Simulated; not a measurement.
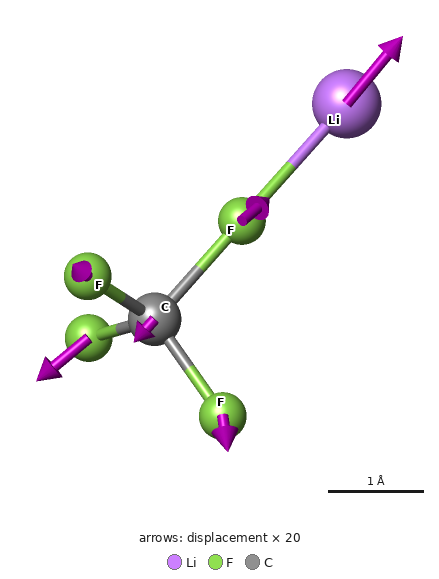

This is a relaxation of LiCF4 (charge +1) (coarse preliminary run). The starting structure is drawn; purple arrows show the displacements, 20 times their true length. The two geometries are superimposed by the best rigid fit.

The picture is a ball-and-stick view, seen from a free direction.

The calculation used RKS PBE-D4/def2-SVP. Set-up: force threshold 0.03 eV/Å; at most 250 steps.

### What happened in the run?

The atom that moves furthest after the best rigid fit is the Li atom (0.047 Å). By element the largest moves are Li 0.047 Å, F 0.036 Å, C 0.017 Å. Among the contacts that change: C–F 1.424 → 1.463 Å, F–Li 1.769 → 1.787 Å, C–F 1.287 → 1.302 Å. The energy falls by 1.02 kcal/mol in 4 geometry steps. The largest force component goes from 1 to 0.015 eV/Å. The run took 2 s on 4 threads of Intel Xeon 6975P-C (shared host).
